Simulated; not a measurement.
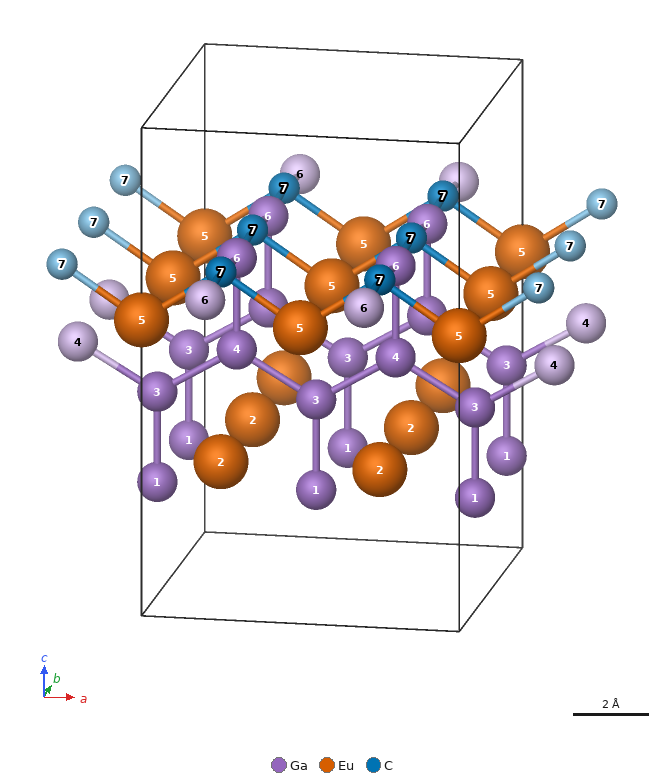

Figure 1. The structure as given in the input (ball-and-stick view of the 2 × 2 repeat of the cell, with the vacuum cut short, seen slightly off an axis; neighbours outside the cell are drawn fainter; atoms are numbered from 1 in the order of the input).

## Single-point calculation, with input and output: Eu2Ga4C

The run: single-point calculation of Eu2Ga4C (slab, 7 atoms in the cell). Method and program: DFT, PBE, plane waves, PAW.

Input file
```yaml
crystal:
  lattice:
    - [4.3214327188, 0.0, 0.0]
    - [0.0, 4.4453947277, 0.0]
    - [0.0, 0.0, 25.2374508587]
  atoms:
    - { symbol: Ga, position: [0.0, 0.5, 0.336801052] }
    - { symbol: Eu, position: [0.5, 0.0, 0.38623117], spin: 7.51 }
    - { symbol: Ga, position: [0.0, 0.5, 0.4356612878] }
    - { symbol: Ga, position: [0.5, 0.5, 0.4861178031] }
    - { symbol: Eu, position: [0.0, 0.0, 0.5372432564], spin: 7.52 }
    - { symbol: Ga, position: [0.5, 0.5, 0.5862948818] }
    - { symbol: C, position: [0.5, 1.0, 0.5938410736], spin: 2.0 }
basis:
  ecutwfc: 420
kpoints:
  mp_grid: { grid: [7, 7, 1] }
hamiltonian:
  xc: pbe
scf:
  occupations: { method: gaussian, width: 0.1 }
  lower_state_search: "off"
  max_iter: 80
output:
  forces: true
  eigenvalue: true
magnetization:
  spin_polarized: true
efield:
  axis: 3
  dipole_correction: true
  ramp_width: 0.04
```

Launched with:
```bash
dft run input.yaml --threads 4 --pin off --max-ram 10240MiB --backend cpu --events-out ev --progress --plain --runs-dir out
```

Log
```
Error: YAML parse error: error: line 26 column 3: unknown field `eigenvalue`, expected one of write_density, write_potential, write_potential_components, volumetric_format, write_bands, fatbands, populations, hubbard, elf, band_densities, bader, dos, optics, efg, charged_corrections, wannier, polarization, topological_invariants, transmission, current_voltage, crpa, pair_interaction, rpa_energy, embedding, core_levels, xc_energy_on_converged_density, boltztrap, local_orbitals, orbitals, eigenstates, states_by_energy, atomic_orbital_hamiltonian, active_space, given_orbital_levels, support_matrices, forces, stress, cutoff_correction, eigenvalues, band_residual_tolerance, publish_guard_bands
  --> <input>:26:3
   |
24 | output:
25 |   forces: true
26 |   eigenvalue: true
   |   ^ unknown field `eigenvalue`, expected one of write_density, write_potential, write_potential_components, volumetric_format, write_bands, fatbands, populations, hubbard, elf, band_densities, bader, dos, optics, efg, charged_corrections, wannier, polarization, topological_invariants, transmission, current_voltage, crpa, pair_interaction, rpa_energy, embedding, core_levels, xc_energy_on_converged_density, boltztrap, local_orbitals, orbitals, eigenstates, states_by_energy, atomic_orbital_hamiltonian, active_space, given_orbital_levels, support_matrices, forces, stress, cutoff_correction, eigenvalues, band_residual_tolerance, publish_guard_bands
27 | magnetization:
28 |   spin_polarized: true
   |
```

What the run reported

- outcome: refused by the program
- hardware: 4 threads of Arm Neoverse V1, 24 GiB of memory available, shared host

Diagnosis

The input was spoiled on purpose: a misspelt key (`output.eigenvalues`). The program refused the input: “YAML parse error: error: line 26 column 3: unknown field `eigenvalue`, expected one of write_density, write_potential, write_potential_components, volumetric_format, write_bands, fatbands, populations, hubbard, elf, band_densities, bader, dos, optics, efg, charged_corrections, wannier, polarization, …”

Timing: the run behind this (7 atoms in its input) lasted 0.02 s of wall time on 4 threads of Arm Neoverse V1. The machine was shared with other jobs. The program was a development build.
